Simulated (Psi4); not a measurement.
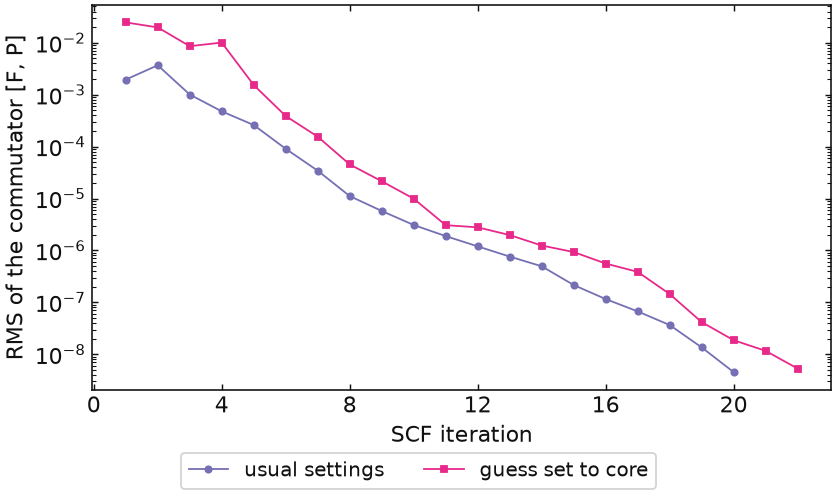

Two SCF runs that differ in one setting.
- system: C₄H (SMILES [C]#CC#C), multiplicity 2
- method: Psi4, ROHF ZAPT2, d-aug-cc-pVDZ

How did each SCF end?

Answer. “usual settings” converged in 20 iterations. “guess set to core” converged in 22 iterations. A core-Hamiltonian guess ignores the electrons' repulsion and starts much further from the solution. Both end at the same energy within 1 meV.
